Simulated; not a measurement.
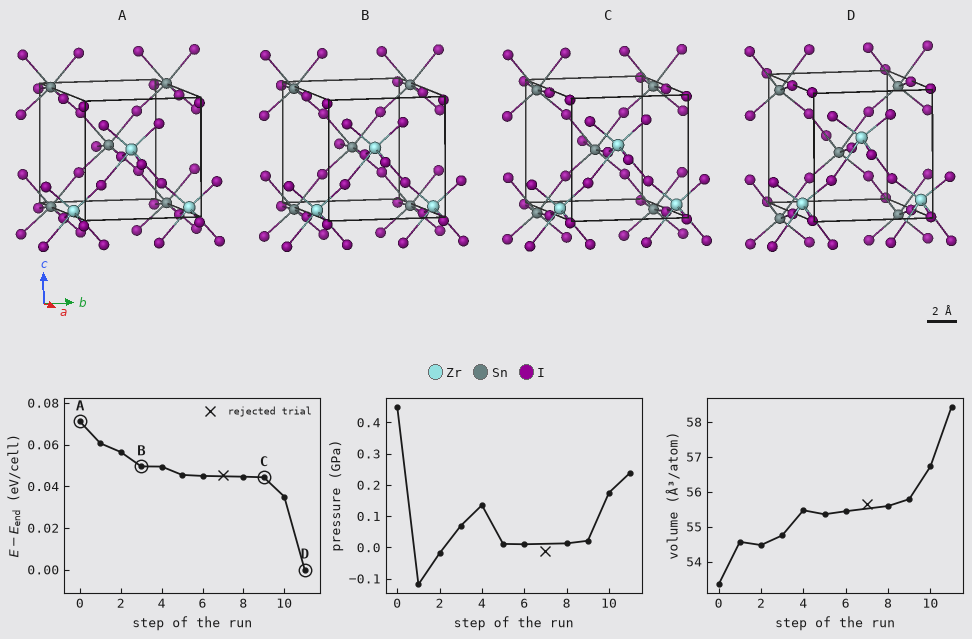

Frames of a relaxation of crystalline ZrSnI6 (built on the MoWO6-8 type type), marked on the history of the run. A ball-and-stick model of the larger cell on standard axes (2 times the calculation's cell), seen slightly off an axis.

These are results of DFT, r2SCAN+rVV10, plane waves, PAW, not measurements. (plane-wave cutoff 500 eV; k-point mesh 4 × 4 × 2; occupations fermi dirac; smearing width 0.03 eV; no spin polarisation; cell and atoms relaxed; force threshold 0.01 eV/Å; at most 120 steps)

### Describe the path.

The run was cut off at its time limit before the relaxation converged, so the last structure is only a point on the way. The energy falls by 71.1 meV per cell of the calculation in 10 accepted moves (11 points after the start). Largest force component: 0.15 eV/Å at the start, 0.18 eV/Å at the end. Pressure: 0.45 GPa at the start and 0.24 GPa at the end. The line search rejected the trial step at point 7 of the run, counted from 0. The Sn atom moves most relative to the cell: 0.83 Å along −c. Largest moves by element: Sn 0.83 Å, Zr 0.56 Å, I 0.55 Å. The drawn cell changes as follows: a 11.722 → 11.681 Å (−0.4 %), b 8.537 → 8.745 Å (+2.4 %), c 8.529 → 9.155 Å (+7.3 %), β 90.2° → 91.0°; the volume changes by +9.5 %. Some distances before and after: I–Sn 3.140 → 3.580 Å, I–Zr 3.337 → 3.728 Å, I–Sn 3.272 → 3.389 Å, I–Sn 2.909 → 2.792 Å. Among the angles between lasting bonds that change: Zr–I–Sn 155.3° → 174.3°, Zr–I–Sn 154.5° → 170.4°, I–Sn–I 84.5° → 99.1°. The space group stays Cm (No. 8). From step 0 to 3: the Sn atom moves most (0.19 Å), volume +2.6 %, energy −21.6 meV per cell of the calculation. From step 3 to 9: the Sn atom moves most (0.25 Å), volume +1.9 %, energy −5.2 meV per cell of the calculation. From step 9 to 11: the Sn atom moves most (0.37 Å), volume +4.7 %, energy −44.3 meV per cell of the calculation.

Run time: the r2SCAN+rVV10 relaxation behind this (8 atoms in its input) was stopped at its time limit after 7.6 min of wall time on 4 threads of Arm Neoverse V2, with a peak memory of 2.1 GiB. Launch command: `dft run input.yaml --threads 4 --pin off --max-ram 4608MiB --backend cpu --events-out ev --progress --plain --runs-dir out`. The host was shared, so the time is rough. The program was a development build.
